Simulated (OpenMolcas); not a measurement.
## Run report: C$_{2}$H$_{3}$P, excited-state calculation (part 1 of 3)

C$_{2}$H$_{3}$P, SMILES C1=CP1, computed with NEVPT2/ANO-XS-VDZ, DKH2 (OpenMolcas 26.06).

The atoms were displaced at random from an optimised geometry.

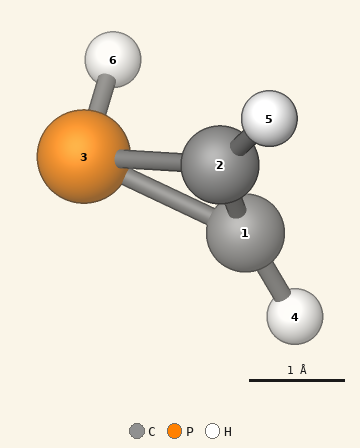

Fig. 1: The structure (ball-and-stick view, seen at a tilt; atoms are numbered from 1 in the order of the input). Bond lengths as drawn: C–C 1.25 Å, C–H 1.09 to 1.15 Å, C–P 1.82 to 1.89 Å and H–P 1.36 Å.

Input:
```
&GATEWAY
Coord
6
angstrom
C       -0.607073      -0.399800      -0.259336
C        0.442222       0.133264      -0.679786
P        0.755610      -0.358082       1.043840
H       -1.591842      -0.983498      -0.379788
H        0.766558       0.780375      -1.500146
H        0.330618       0.708218       1.768440
Basis = ANO-XS-VDZ
Group = NoSym
RICD
&SEWARD
Relativistic = R02E00
&RASSCF
FileOrb = $CurrDir/step2.RasOrb
Spin = 1
Nactel = 4 0 0
Inactive = 13
Ras2 = 5
CIRoot = 3 3 1
OrbListing = Nothing
OrbAppear = Compact
&CASPT2
PC-NEVPT2
Multistate = all
```

Launched with:
```bash
export MOLCAS_MEM=1860
pymolcas step12.inp > step12.log
```

What the program printed:
```
--- Start Module: gateway ---

                                              &GATEWAY

                       available to each process: 1.9 GB of memory, 1 thread

++    Symmetry information:
      ---------------------

                    Character Table for C1

                             E
                    a        1  x, y, xy, Rz, z, xz, Ry, yz, Rx, I
--

++    Basis set information:
      ----------------------

      Basis set label: C.ANO-XS...3S2P.

      Electronic valence basis set:
      ------------------
      Associated Effective Charge   6.000000 au
      Associated Actual Charge      6.000000 au
      Nuclear Model: Finite nucleus - Gaussian distribution
        Gaussian exponent, Xi/bohr**(-2):  6.80775E+08

      Shell  nPrim  nBasis  Cartesian Spherical Contaminant
         s       8       3        X
         p       4       2        X

      Basis set label: P.ANO-XS...4S3P.

      Electronic valence basis set:
      ------------------
      Associated Effective Charge  15.000000 au
      Associated Actual Charge     15.000000 au
      Nuclear Model: Finite nucleus - Gaussian distribution
        Gaussian exponent, Xi/bohr**(-2):  4.11175E+08

      Shell  nPrim  nBasis  Cartesian Spherical Contaminant
         s      11       4        X
         p       7       3        X

      Basis set label: H.ANO-XS...2S.

      Electronic valence basis set:
      ------------------
      Associated Effective Charge   1.000000 au
      Associated Actual Charge      1.000000 au
      Nuclear Model: Finite nucleus - Gaussian distribution
        Gaussian exponent, Xi/bohr**(-2):  2.12482E+09

      Shell  nPrim  nBasis  Cartesian Spherical Contaminant
         s       4       2        X
--

++    Molecular structure info:
      -------------------------

                    ************************************************
                    **** Cartesian Coordinates / bohr, angstrom ****
                    ************************************************

     Center  Label                x              y              z                     x              y              z
        1      C1              -1.147202      -0.755513      -0.490074             -0.607073      -0.399800      -0.259336
        2      C2               0.835678       0.251832      -1.284609              0.442222       0.133264      -0.679786
        3      P3               1.427896      -0.676677       1.972572              0.755610      -0.358082       1.043840
        4      H4              -3.008145      -1.858542      -0.717695             -1.591842      -0.983498      -0.379788
        5      H5               1.448585       1.474695      -2.834865              0.766558       0.780375      -1.500146
        6      H6               0.624777       1.338338       3.341867              0.330618       0.708218       1.768440

                    ***************************************
                    *    InterNuclear Distances / bohr    *
                    ***************************************

               1 C1            2 C2            3 P3            4 H4            5 H5            6 H6
    1 C1       0.000000
    2 C2       2.361746        0.000000
    3 P3       3.563982        3.438325        0.000000
    4 H4       2.175223        4.421544        5.320978        0.000000
    5 H5       4.148491        2.067448        5.266904        5.954437        0.000000
    6 H6       4.712525        4.757022        2.565201        6.316504        6.232919        0.000000

                    *******************************************
                    *    InterNuclear Distances / angstrom    *
                    *******************************************

               1 C1            2 C2            3 P3            4 H4            5 H5            6 H6
    1 C1       0.000000
    2 C2       1.249782        0.000000
    3 P3       1.885978        1.819483        0.000000
    4 H4       1.151079        2.339780        2.815740        0.000000
    5 H5       2.195287        1.094046        2.787126        3.150952        0.000000
    6 H6       2.493761        2.517308        1.357446        3.342550        3.298318        0.000000

                    **************************************
                    *    Valence Bond Angles / degree    *
                    **************************************
                          Atom centers                 Phi
                      2 C2       1 C1       4 H4       154.07
                      1 C1       2 C2       5 H5       138.89

           ***************************************************************
           *              Valence Dihedral Angles / degree               *
           ***************************************************************
                    Atom centers                       Phi1     Phi2     Theta
           4 H4       1 C1       2 C2       5 H5        154.07   138.89    45.21
--

            Nuclear Potential Energy             89.67060719 au

--- Stop Module: gateway /rc=_RC_ALL_IS_WELL_ ---

--- Start Module: seward ---

                                              &SEWARD

                       available to each process: 1.9 GB of memory, 1 thread

               SEWARD will generate:
                  Multipole Moment integrals up to order  2
                  Kinetic Energy integrals
                  Nuclear Attraction integrals (finite nuclei - Gaussian type)
                  One-Electron Hamiltonian integrals
                  Velocity integrals
                  Relativistic Douglas-Kroll-Hess integrals:
                    - Parametrization         : EXP
                    - DKH order of Hamiltonian: 2
                    - DKH order of Properties : 0
                         - multipole moment operators
                         - electric potential operators
                         - contact operators
                  Orbital angular momentum around (  0.6819  -0.4490   0.6826 )
                  Velocity quadrupole around (  0.6819  -0.4490   0.6826 )
                  RI decomposed two-electron repulsion integrals stored Cholesky style
                   - acCD auxiliary basis
                   - CD Threshold:   1.00E-04

                   Integrals are discarded if absolute value <: 1.00E-14
                   Integral cutoff threshold is set to       <: 1.00E-16

            Nuclear Potential Energy             89.67060719 au

      Basis set specifications :
      Symmetry species         a
      Basis functions           37

--- Stop Module: seward /rc=_RC_ALL_IS_WELL_ ---

--- Start Module: rasscf ---

                                              &RASSCF

                       available to each process: 1.9 GB of memory, 1 thread

      Header of the ONEINT file:
      --------------------------

      OrdInt status: non-squared

      Cartesian coordinates in angstrom:
      -----------------------------------------------------
      No.  Label        X            Y            Z
      -----------------------------------------------------
       1   C1        -0.60707300  -0.39980000  -0.25933600
       2   C2         0.44222200   0.13326400  -0.67978600
       3   P3         0.75561000  -0.35808200   1.04384000
       4   H4        -1.59184200  -0.98349800  -0.37978800
       5   H5         0.76655800   0.78037500  -1.50014600
       6   H6         0.33061800   0.70821800   1.76844000
      -----------------------------------------------------
      Nuclear repulsion energy =   89.67060719

++    Wave function specifications:
      -----------------------------

      Number of closed shell electrons          26
      Number of electrons in active shells       4
      Max number of holes in RAS1 space          0
      Max nr of electrons in RAS3 space          0
      Number of inactive orbitals               13
      Number of active orbitals                  5
      Number of secondary orbitals              19
      Spin quantum number                      0.0
      State symmetry                             1
--

++    Orbital specifications:
      -----------------------

      Symmetry species                           1
                                                 a
      Frozen orbitals                            0
      Inactive orbitals                         13
      Active orbitals                            5
      RAS1 orbitals                              0
      RAS2 orbitals                              5
      RAS3 orbitals                              0
      Secondary orbitals                        19
      Deleted orbitals                           0
      Number of basis functions                 37
--

++    CI expansion specifications:
      ----------------------------

      Number of CSFs                            50
      Number of spin combinations               55
      Number of determinants                   100
      Number of root(s) required                 3
      Root chosen for geometry opt.              3
      CI roots used                              1     2     3
      weights                                0.333 0.333 0.333
      highest root included in the CI            3
      max. size of the explicit Hamiltonian     50
--

++    Optimization specifications:
      ----------------------------

      RASSCF algorithm: LK RI/DF
      Maximum number of macro iterations       200
      Maximum number of SX iterations          100
      Threshold for RASSCF energy            1.000E-08
      Threshold for max MO rotation          1.000E-01
      Threshold for max BLB element          1.000E-04
      Level shift parameter                  5.000E-01
      Make Quasi-Newton update
--

      The MO-coefficients are taken from the file:
      step2.RasOrb
      Title: RASSCF average (pseudo-natural) orbitals

      Total molecular charge    0.00

      ************************************************************************************************************************
      *                                            Wave function control section                                             *
      ************************************************************************************************************************

                                         RASSCF iterations: Energy and convergence statistics
                                         ----------------------------------------------------

          iter iter root      energy       change     param      element    value   shift minimum  type update hh:mm:ss
 Nr of preliminary CI iterations:   1
        1   1   33    0  -418.69280689    0.00E+00  -3.09E-02   12  36 1 -5.51E-02*  0.23   0.00    SX    NO    0:00:00
        2   1   18    0  -418.71354406   -2.07E-02* -2.33E-02   12  17 1 -2.06E-02*  0.22   0.00    SX    NO    0:00:00
        3   1   10    0  -418.71733029   -3.79E-03* -1.62E-02   12  17 1 -1.14E-02*  0.22   0.00    SX    NO    0:00:00
        4   1    9    0  -418.71836487   -1.03E-03* -1.11E-02   12  17 1 -5.94E-03*  0.22   0.00    SX    NO    0:00:00
        5   1    9    0  -418.71875385   -3.89E-04* -1.54E-02   12  17 1 -3.44E-03*  0.22   2.50    LS   YES    0:00:00
        6   1    8    0  -418.71902132   -2.67E-04*  1.08E-02   12  36 1  1.49E-03*  0.22   1.35    QN   YES    0:00:00
        7   1    8    0  -418.71909406   -7.27E-05* -9.16E-03   12  17 1  1.12E-03*  0.22   1.66    QN   YES    0:00:00
        8   1    8    0  -418.71912908   -3.50E-05*  5.30E-03   12  17 1  8.70E-04*  0.22   1.38    QN   YES    0:00:00
        9   1    8    0  -418.71913843   -9.35E-06*  3.24E-03   12  17 1  3.72E-04*  0.22   1.46    QN   YES    0:00:00
       10   1    7    0  -418.71914160   -3.18E-06*  1.25E-03   13  31 1  1.75E-04*  0.22   1.41    QN   YES    0:00:00
       11   1    7    0  -418.71914250   -9.00E-07*  5.20E-04   12  17 1 -1.08E-04*  0.22   1.37    QN   YES    0:00:00
       12   1    6    0  -418.71914271   -2.06E-07*  2.70E-04   12  17 1 -6.81E-05   0.22   1.33    QN   YES    0:00:00
       13   1    6    0  -418.71914275   -4.18E-08*  1.73E-04   13  31 1 -2.27E-05   0.22   1.36    QN   YES    0:00:00
       14   1    5    0  -418.71914276   -9.21E-09  -8.46E-05   13  28 1 -8.36E-06   0.22   1.31    QN   YES    0:00:00
      Convergence after 14 iterations
       15   1    5    0  -418.71914276   -1.81E-09  -8.46E-05   12  17 1  6.12E-06   0.22   1.31    QN   YES    0:00:00

      ************************************************************************************************************************
                                                      Wave function printout:
                       occupation of active orbitals, and spin coupling of open shells (u,d: Spin up or down)
      ************************************************************************************************************************

      Note: transformation to natural orbitals
      has been made, which may change the order of the CSFs.
```

The OpenMolcas run behind this (6 atoms in its input) took 2.9 s of wall time on one thread of Arm Neoverse V2. The host was shared, so the time is rough.
